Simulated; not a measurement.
# Amorphous C: valence band and core levels, part 2 of 7

Wanted: XPS lines and valence band of amorphous C, from a random start taken through short hot and cool dynamics.

DFT, PBE, plane-wave PAW, scalar-relativistic; PAW set soft_1.

So far: The structure; Relaxing the atoms.

## Step 3: Dynamics at 3500 K

A short run with the thermostat set to 3500 K, starting from rest and too brief to equilibrate, lets the random network rearrange; the cutoff and mesh are cut down, since only a plausible structure is wanted. It starts from the last accepted geometry of the run before, which hadn't met its force target.

Input file input.yaml:

```yaml
crystal:
  lattice:
    - [6.1281413518, 0.0, 0.0]
    - [0.0, 6.1281413518, 0.0]
    - [0.0, 0.0, 6.1281413518]
  atoms:
    - { symbol: C, position: [0.46496186, 0.95692, 0.20801234] }
    - { symbol: C, position: [0.98384072, 0.39644598, 0.41401835] }
    - { symbol: C, position: [0.07186241, 0.74410066, 0.64707042] }
    - { symbol: C, position: [0.36126696, 0.76949612, 0.26927789] }
    - { symbol: C, position: [0.60302574, 0.33121527, 0.21827613] }
    - { symbol: C, position: [0.15103438, 0.11323548, 0.81820861] }
    - { symbol: C, position: [0.2144146, 0.5226601, 0.96546908] }
    - { symbol: C, position: [0.28908488, 0.27834459, 0.93300965] }
    - { symbol: C, position: [0.4632181, -0.08832597, 0.76443162] }
    - { symbol: C, position: [0.77156347, 0.66861268, 0.89620713] }
    - { symbol: C, position: [0.09750722, 0.55417309, 0.51313976] }
    - { symbol: C, position: [-0.00546707, 0.59499182, 0.86534884] }
    - { symbol: C, position: [0.54712038, 0.07508427, 0.90422653] }
    - { symbol: C, position: [0.42034719, 0.46395421, 0.84598032] }
    - { symbol: C, position: [0.85960958, 0.8399488, 0.54191505] }
    - { symbol: C, position: [0.23452347, -0.08674996, 0.72942329] }
    - { symbol: C, position: [0.68639833, 0.91319793, 0.26797179] }
    - { symbol: C, position: [0.7581426, 0.04544787, 0.84796706] }
    - { symbol: C, position: [0.22454818, 0.43158208, 0.36158386] }
    - { symbol: C, position: [0.80918499, 0.26330512, 0.34317012] }
    - { symbol: C, position: [0.72835461, 0.71802848, 0.37649931] }
    - { symbol: C, position: [0.23539454, 0.60243552, 0.17991442] }
    - { symbol: C, position: [0.52458532, 0.6289491, 0.39104646] }
    - { symbol: C, position: [0.7029895, 0.84000885, 0.73890675] }
    - { symbol: C, position: [0.46099345, 0.41179435, 0.40324315] }
    - { symbol: C, position: [0.64680982, 0.47939005, -0.02851256] }
    - { symbol: C, position: [0.45069293, 0.16835741, 0.09613649] }
    - { symbol: C, position: [0.86324592, 0.39628361, 0.88282118] }
    - { symbol: C, position: [0.83055215, 0.04113776, 0.38309838] }
    - { symbol: C, position: [0.9336986, 0.17530519, 0.84241383] }
kpoints:
  mp_grid: { grid: [1, 1, 1] }
scf:
  occupations: { method: fermi_dirac, width: 0.1 }
  n_extra_bands: 21
hamiltonian:
  xc: pbe
  pseudopotentials: { kind: paw, paw: { folder: soft_1 } }
output:
  forces: true
basis:
  ecutwfc: 320
md:
  timestep: 1.5
  n_steps: 495
  ensemble: nvt_langevin
  temperature: 3500
  seed: 0
```

Run with:

```bash
$ dft run input.yaml --threads 8 --pin off --max-ram 23552MiB --backend cpu --events-out ev --progress --plain --runs-dir out
```

Numbers of over 12 decimals in the logs are rounded to 6 here.

The log of the run:

```text
Warning: md: disabling space-group detection — thermal motion breaks the input geometry's symmetry, so no spatial operation reduces the k-mesh or symmetrises the density; time reversal is kept, so that k and −k are solved as one point where they differ and the mesh holds both, and exact exchange and, on two spinor components, a DFT+U term hold to it where the run has them: on two components no moment then forms, and  [...]
[...]
Crystal: 30 atoms, lattice volume = 230.137 Å³
Basis set: ecut = 320 eV, 2945 PW (Γ), exchange–correlation on 72×72×72 points (8 copies of the dense FFT grid, shifted against one another)
Bands: 81, of which v1, the nominal top of the filled ones, is band 60 counted from 1 (59 counted from 0)
Symmetry: 1 space group operations
k-points: 1
[...]
SCF iter   1: F=—  HF=-7505.971438 eV  |F-HF|=—  |Δ(HF+E_count)|=         —  Δρ=1.29e-1  dr2=3.62e1  ethr=3.10e-3  ⟨swp⟩=6.0  Hψ=347  notcnv=0  defer=6
[...]
SCF iter  10: F=-7492.144151 eV  HF=-7492.144151 eV  |F-HF|=3.85e-9  |Δ(HF+E_count)|=   5.96e-8  Δρ=1.10e-6  dr2=3.62e-9  ethr=2.50e-11  ⟨swp⟩=4.0  Hψ=259  notcnv=0
SCF 1 converged in 10 iterations: F = -7492.144151 eV  dr2 = 3.62e-9
[...]
md step     0: t =     0.00 fs  T =     0.0 K  F+E_penalty+E_count = -7492.14415084 eV  E_kin = 0.000000 eV  (10 SCF iters)
[...]
SCF iter   8: F=-7492.145005 eV  HF=-7492.145005 eV  |F-HF|=5.37e-9  |Δ(HF+E_count)|=   2.55e-8  Δρ=1.73e-6  dr2=9.51e-9  ethr=2.50e-11  ⟨swp⟩=4.0  Hψ=250  notcnv=0
SCF 2 converged in 8 iterations: F = -7492.145005 eV  dr2 = 9.51e-9
[...]
md step     1: t =     1.50 fs  T =   110.3 K  F+E_penalty+E_count = -7492.14500469 eV  E_kin = 0.427872 eV  (8 SCF iters)
[...]
SCF iter   8: F=-7492.098372 eV  HF=-7492.098372 eV  |F-HF|=4.18e-10  |Δ(HF+E_count)|=   6.61e-9  Δρ=2.93e-6  dr2=1.25e-8  ethr=2.50e-11  ⟨swp⟩=3.0  Hψ=317  notcnv=0
SCF 3 converged in 8 iterations: F = -7492.098372 eV  dr2 = 1.25e-8
[...]
md step     2: t =     3.00 fs  T =   226.4 K  F+E_penalty+E_count = -7492.09837219 eV  E_kin = 0.878064 eV  (8 SCF iters)
[... from here on, the SCF cycles and remarks between the steps are left out ...]
md step     3: t =     4.50 fs  T =   287.4 K  F+E_penalty+E_count = -7491.95464006 eV  E_kin = 1.114408 eV  (8 SCF iters)
md step     4: t =     6.00 fs  T =   316.3 K  F+E_penalty+E_count = -7491.74224018 eV  E_kin = 1.226536 eV  (8 SCF iters)
md step     5: t =     7.50 fs  T =   357.3 K  F+E_penalty+E_count = -7491.55376132 eV  E_kin = 1.385656 eV  (7 SCF iters)
md step     6: t =     9.00 fs  T =   459.7 K  F+E_penalty+E_count = -7491.39829804 eV  E_kin = 1.782442 eV  (8 SCF iters)
md step     7: t =    10.50 fs  T =   519.1 K  F+E_penalty+E_count = -7491.23922346 eV  E_kin = 2.012788 eV  (8 SCF iters)
md step     8: t =    12.00 fs  T =   591.5 K  F+E_penalty+E_count = -7491.11686414 eV  E_kin = 2.293854 eV  (8 SCF iters)
md step     9: t =    13.50 fs  T =   626.6 K  F+E_penalty+E_count = -7491.01608163 eV  E_kin = 2.429731 eV  (7 SCF iters)
md step    10: t =    15.00 fs  T =   767.5 K  F+E_penalty+E_count = -7490.90227555 eV  E_kin = 2.976302 eV  (9 SCF iters)
md step    11: t =    16.50 fs  T =   853.2 K  F+E_penalty+E_count = -7490.77703385 eV  E_kin = 3.308627 eV  (7 SCF iters)
md step    12: t =    18.00 fs  T =   877.8 K  F+E_penalty+E_count = -7490.58666620 eV  E_kin = 3.404057 eV  (8 SCF iters)
md step    13: t =    19.50 fs  T =   937.3 K  F+E_penalty+E_count = -7490.29090097 eV  E_kin = 3.634809 eV  (8 SCF iters)
md step    14: t =    21.00 fs  T =   909.2 K  F+E_penalty+E_count = -7489.90387033 eV  E_kin = 3.525565 eV  (8 SCF iters)
md step    15: t =    22.50 fs  T =   960.2 K  F+E_penalty+E_count = -7489.38112504 eV  E_kin = 3.723632 eV  (8 SCF iters)
md step    16: t =    24.00 fs  T =   979.9 K  F+E_penalty+E_count = -7488.75464024 eV  E_kin = 3.799764 eV  (7 SCF iters)
md step    17: t =    25.50 fs  T =   850.6 K  F+E_penalty+E_count = -7488.15574339 eV  E_kin = 3.298387 eV  (7 SCF iters)
md step    18: t =    27.00 fs  T =   882.5 K  F+E_penalty+E_count = -7487.83713725 eV  E_kin = 3.422315 eV  (8 SCF iters)
md step    19: t =    28.50 fs  T =   928.5 K  F+E_penalty+E_count = -7487.84168245 eV  E_kin = 3.600360 eV  (8 SCF iters)
md step    20: t =    30.00 fs  T =  1063.3 K  F+E_penalty+E_count = -7488.05508189 eV  E_kin = 4.123112 eV  (9 SCF iters)
md step    21: t =    31.50 fs  T =  1112.6 K  F+E_penalty+E_count = -7488.48598515 eV  E_kin = 4.314408 eV  (8 SCF iters)
md step    22: t =    33.00 fs  T =  1289.9 K  F+E_penalty+E_count = -7488.94658869 eV  E_kin = 5.001960 eV  (7 SCF iters)
md step    23: t =    34.50 fs  T =  1287.8 K  F+E_penalty+E_count = -7489.17113873 eV  E_kin = 4.993969 eV  (8 SCF iters)
md step    24: t =    36.00 fs  T =  1256.2 K  F+E_penalty+E_count = -7489.11208521 eV  E_kin = 4.871334 eV  (7 SCF iters)
md step    25: t =    37.50 fs  T =  1248.8 K  F+E_penalty+E_count = -7488.85028660 eV  E_kin = 4.842527 eV  (7 SCF iters)
md step    26: t =    39.00 fs  T =  1167.3 K  F+E_penalty+E_count = -7488.37122478 eV  E_kin = 4.526723 eV  (8 SCF iters)
md step    27: t =    40.50 fs  T =  1132.4 K  F+E_penalty+E_count = -7487.84766012 eV  E_kin = 4.391185 eV  (8 SCF iters)
md step    28: t =    42.00 fs  T =  1130.8 K  F+E_penalty+E_count = -7487.49028214 eV  E_kin = 4.385017 eV  (8 SCF iters)
md step    29: t =    43.50 fs  T =  1139.1 K  F+E_penalty+E_count = -7487.28189514 eV  E_kin = 4.417124 eV  (8 SCF iters)
md step    30: t =    45.00 fs  T =  1124.0 K  F+E_penalty+E_count = -7487.22503265 eV  E_kin = 4.358717 eV  (9 SCF iters)
md step    31: t =    46.50 fs  T =  1241.3 K  F+E_penalty+E_count = -7487.13884910 eV  E_kin = 4.813421 eV  (8 SCF iters)
md step    32: t =    48.00 fs  T =  1247.6 K  F+E_penalty+E_count = -7486.99650555 eV  E_kin = 4.838073 eV  (9 SCF iters)
md step    33: t =    49.50 fs  T =  1386.4 K  F+E_penalty+E_count = -7486.91667709 eV  E_kin = 5.376176 eV  (9 SCF iters)
md step    34: t =    51.00 fs  T =  1369.6 K  F+E_penalty+E_count = -7486.81525556 eV  E_kin = 5.310992 eV  (9 SCF iters)
md step    35: t =    52.50 fs  T =  1503.9 K  F+E_penalty+E_count = -7486.68910206 eV  E_kin = 5.831712 eV  (8 SCF iters)
md step    36: t =    54.00 fs  T =  1474.7 K  F+E_penalty+E_count = -7486.56550439 eV  E_kin = 5.718495 eV  (8 SCF iters)
md step    37: t =    55.50 fs  T =  1509.5 K  F+E_penalty+E_count = -7486.40706051 eV  E_kin = 5.853674 eV  (8 SCF iters)
md step    38: t =    57.00 fs  T =  1610.6 K  F+E_penalty+E_count = -7486.19006093 eV  E_kin = 6.245758 eV  (8 SCF iters)
md step    39: t =    58.50 fs  T =  1568.6 K  F+E_penalty+E_count = -7486.03109964 eV  E_kin = 6.082740 eV  (8 SCF iters)
[...]
md step    54: t =    81.00 fs  T =  2335.1 K  F+E_penalty+E_count = -7484.05340216 eV  E_kin = 9.055028 eV  (8 SCF iters)
md step    55: t =    82.50 fs  T =  2489.5 K  F+E_penalty+E_count = -7484.15809503 eV  E_kin = 9.653646 eV  (9 SCF iters)
md step    56: t =    84.00 fs  T =  2562.1 K  F+E_penalty+E_count = -7484.24446404 eV  E_kin = 9.935393 eV  (9 SCF iters)
md step    57: t =    85.50 fs  T =  2506.9 K  F+E_penalty+E_count = -7484.49573105 eV  E_kin = 9.721377 eV  (8 SCF iters)
md step    58: t =    87.00 fs  T =  2522.8 K  F+E_penalty+E_count = -7484.99999128 eV  E_kin = 9.782729 eV  (8 SCF iters)
md step    59: t =    88.50 fs  T =  2806.5 K  F+E_penalty+E_count = -7485.61279459 eV  E_kin = 10.882964 eV  (7 SCF iters)
md step    60: t =    90.00 fs  T =  2898.3 K  F+E_penalty+E_count = -7485.76545530 eV  E_kin = 11.238852 eV  (9 SCF iters)
md step    61: t =    91.50 fs  T =  2804.9 K  F+E_penalty+E_count = -7485.25366220 eV  E_kin = 10.877029 eV  (8 SCF iters)
md step    62: t =    93.00 fs  T =  2511.4 K  F+E_penalty+E_count = -7484.66352698 eV  E_kin = 9.738530 eV  (8 SCF iters)
md step    63: t =    94.50 fs  T =  2477.5 K  F+E_penalty+E_count = -7484.74714556 eV  E_kin = 9.607410 eV  (8 SCF iters)
md step    64: t =    96.00 fs  T =  3050.5 K  F+E_penalty+E_count = -7485.67545780 eV  E_kin = 11.829378 eV  (8 SCF iters)
SCF iter   1: F=—  HF=-7486.659024 eV  |F-HF|=—  |Δ(HF+E_count)|=         —  Δρ=2.88e-3  dr2=1.36e-2  ethr=2.43e-4  ⟨swp⟩=5.0  Hψ=204  notcnv=0  defer=9
[...]
SCF iter   8: F=-7486.652543 eV  HF=-7486.652543 eV  |F-HF|=2.21e-10  |Δ(HF+E_count)|=   1.76e-8  Δρ=2.08e-6  dr2=1.28e-8  ethr=2.50e-11  ⟨swp⟩=4.0  Hψ=249  notcnv=0
SCF 66 converged in 8 iterations: F = -7486.652543 eV  dr2 = 1.28e-8
md step    65: t =    97.50 fs  T =  3081.6 K  F+E_penalty+E_count = -7486.65254295 eV  E_kin = 11.949803 eV  (8 SCF iters)
SCF iter   1: F=—  HF=-7486.748824 eV  |F-HF|=—  |Δ(HF+E_count)|=         —  Δρ=3.25e-3  dr2=1.92e-2  ethr=1.14e-4  ⟨swp⟩=4.0  Hψ=227  notcnv=0  defer=9
[...]
SCF iter   5: F=—  HF=-7486.742078 eV  |F-HF|=—  |Δ(HF+E_count)|=   1.43e-5  Δρ=3.14e-5  dr2=2.37e-6  ethr=1.20e-8  ⟨swp⟩=2
```

Wall time 2.2 min (8 threads of Arm Neoverse V2, shared host); peak memory 0.31 GiB.

Reading the cycles: dr2 is the Hartree energy of the density residual (eV), the measure of convergence; HF is the Harris–Foulkes estimate of the energy, which meets the free energy F at convergence.

Rows from the run:

```csv
time (fs),T (K),potential (meV/atom)
0.0,0,0.0
49.5,1386,174.2
99.0,3014,180.1
148.5,2445,344.8
198.0,2749,300.2
247.5,3135,318.1
297.0,2935,401.9
346.5,3918,245.5
396.0,4023,236.6
445.5,3795,185.5
495.0,3778,92.0
544.5,2786,94.0
594.0,3011,61.6
643.5,3417,141.4
693.0,3613,9.8
742.5,2094,81.8
```

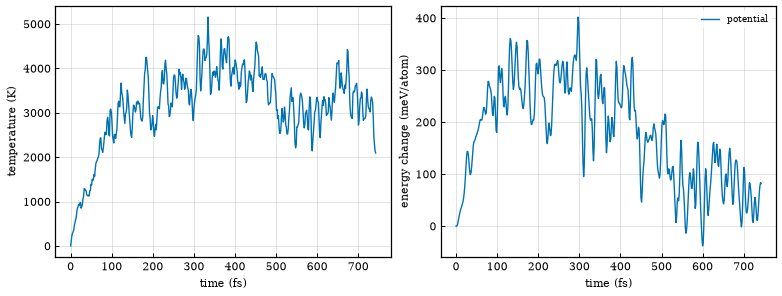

Temperature and energies against time.

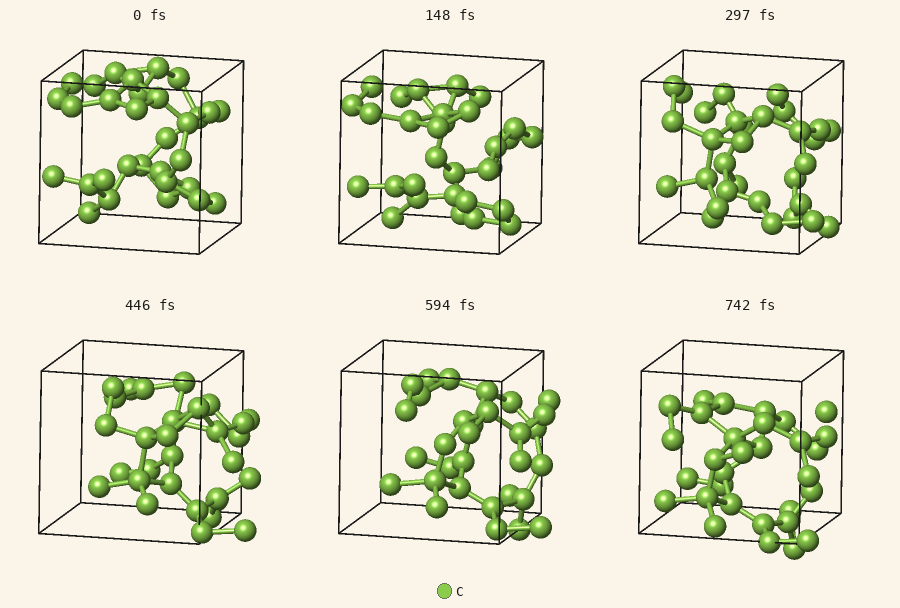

6 frames of the run. Bonds to atoms that aren't drawn are left out.

Mean square displacement at the end: C 1.1 Å².

Positions (Å) and forces (eV/Å) at 742.5 fs:

```xyz
30
Lattice="6.128 0.000 0.000 0.000 6.128 0.000 0.000 0.000 6.128" Properties=species:S:1:pos:R:3:forces:R:3 pbc="T T T"
C     2.464    5.631    1.275   -0.618    0.941    1.789
C     7.392    3.234    0.724   -0.296   -4.669    3.164
C     1.228    5.494    2.601    3.001   -4.061    1.294
C     3.253    4.945    0.216   -0.444    0.838    0.373
C     4.582    3.114    1.015    5.317    2.129    0.148
C     1.883    1.334    4.269    2.634   -0.613    1.061
C     2.222    3.729    4.087    4.484    1.408    0.665
C     2.835    2.306    4.425   -2.923    1.170    0.785
C     4.119    0.455    3.699   -4.964    2.206    1.868
C     5.504    4.563    4.342    4.718   -1.025   -0.608
C     1.148    4.488    0.190   -0.530   -1.340   -2.740
C     0.859    4.141    3.487   -0.559   -0.820   -0.860
C     4.432    1.892    4.349   -4.312    0.989   -1.533
C     3.446    3.931    2.990    0.623   -5.841   -0.161
C     6.342    6.504    2.623   -0.697   -1.320    1.433
C     2.487    0.021    4.299    1.460    0.376   -3.147
C     6.004    6.424    0.127   -3.402    0.366   -3.299
C     5.587    0.965    4.771    1.637    0.108    1.267
C     2.374    2.196    1.253    0.534    1.270    0.998
C     6.072    2.575    1.519    0.122    0.181   -4.195
C     5.851    4.926   -0.061    2.055    2.083   -3.167
C     2.310    4.965   -0.964    0.437   -3.035    1.790
C     4.629    4.363    0.337   -3.086   -4.421    3.850
C     5.314    5.913    3.699    0.501   -1.519    0.472
C     3.717    2.557    2.013   -6.841    3.900   -4.291
C     4.817    3.264   -2.586    0.695    2.052    4.695
C     2.306    0.843    1.400    1.901    1.378   -1.760
C     6.211    2.895    2.992   -0.201   -0.327   -0.845
C     6.026    0.973    1.270    0.275    2.750    1.580
C     6.669    1.386    3.732   -1.520    4.845   -0.624
```

The pair distribution g(r), C–C has structure finer than the step of the table below, so its rows give means over 0.25 Å, whole bins alone (the curve runs from 0.0268 to 4.26 Å). Peaks (Å: height): 1.582: 2.77, 2.547: 1.99, 3.727: 1.51.

From the last frames. Pair distribution g(r), C–C against r; means over each step:

| r (Å) | pair distribution g(r), C–C |
| --- | --- |
| 1.00 | 0 |
| 1.25 | 0.430 |
| 1.50 | 2.15 |
| 1.75 | 0.911 |
| 2.00 | 0.166 |
| 2.25 | 0.434 |
| 2.50 | 1.53 |
| 2.75 | 1.23 |
| 3.00 | 0.884 |
| 3.25 | 0.876 |
| 3.50 | 1.12 |
| 3.75 | 1.20 |
| 4.00 | 1.05 |

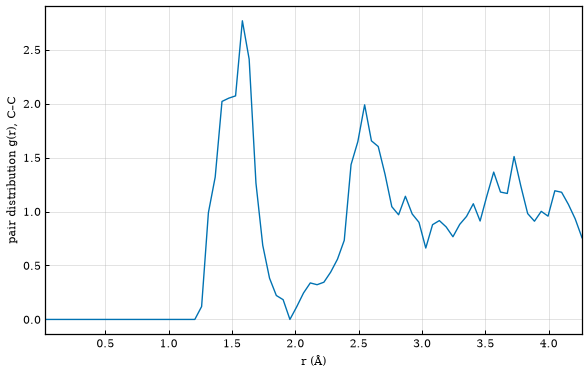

Pair distribution g(r), C–C against r.

Beyond half the shortest lattice vector, 3.1 Å, g(r) counts periodic images.

Numbers from this step:

| Item | Value |
| --- | --- |
| free energy | -7489.6916 eV |
| energy at zero smearing | -7489.6125 eV |
| smearing term TS | 0.1583 eV |
| Fermi energy | 8.837 eV |
| gap by band count | 0.3889 eV |
| symmetry operations | 1 |

(Part 2 of 7 ends here.)

[Logs are printed without paths, hosts, clocks, repeated set-up lines and the standing remarks that a program may print on its own settings, such as how far it seeks lower states.]

[Hosts, paths, dates, database ids (printed as entryN), source tags and the programs' standing remarks are cut or masked in the printed files.]

[Maps of the electrostatic potential energy from the program leave out the sawtooth potential of an applied field or a dipole correction, so their vacuum need not be flat; work functions include it.]
